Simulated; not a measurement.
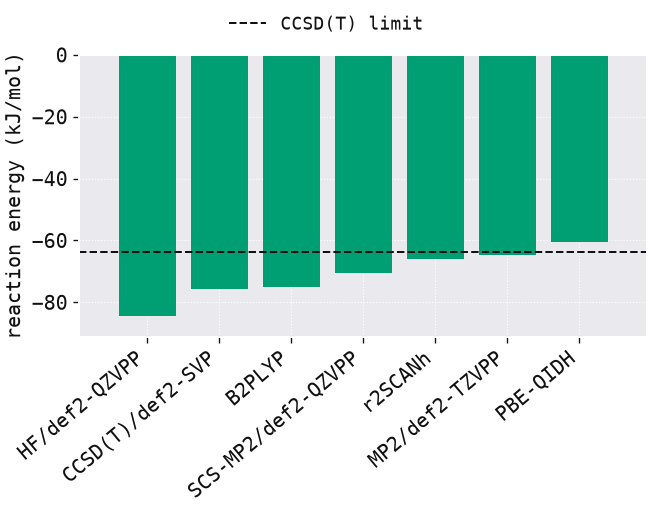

Electronic reaction energy of AlSiH₄SF ([F][AlH][S][SiH3]) + HF (F) → AlHF₂ ([F][AlH][F]) + SiH₄S ([SiH3]S) (SMILES in brackets) at several levels (functionals in def2-TZVPP unless a basis is named), isolated molecules at PBE0-D4 triple-zeta geometries, minima by their frequencies, no zero-point or thermal terms. The line is frozen-core CCSD(T) at the basis limit (MP2 extrapolated from triple and quadruple zeta, plus CCSD(T) less MP2 in a smaller set). B2PLYP and PBE-QIDH hold a correlation term that converges slowly with the basis, so part of the distance to the limit is basis error. No dispersion term is added to B2PLYP and PBE-QIDH. The distance of CCSD(T)/def2-SVP, SCS-MP2/def2-QZVPP and MP2/def2-TZVPP to the limit includes basis error.

Which level comes closest to the line (CCSD(T) limit), and which misses most?

Closest MP2/def2-TZVPP (−64.7 kJ/mol), against −63.7 kJ/mol; farthest HF/def2-QZVPP (−84.5 kJ/mol).

Give the values.

| level | kJ/mol | less CCSD(T) limit |
| --- | --- | --- |
| HF/def2-QZVPP | −84.5 | −20.8 |
| CCSD(T)/def2-SVP | −75.7 | −12.0 |
| B2PLYP | −75.2 | −11.5 |
| SCS-MP2/def2-QZVPP | −70.4 | −6.7 |
| r2SCANh | −66.1 | −2.4 |
| MP2/def2-TZVPP | −64.7 | −1.0 |
| PBE-QIDH | −60.6 | 3.1 |
| CCSD(T) limit | −63.7 | 0.0 |

Note: one conformer of each flexible molecule.
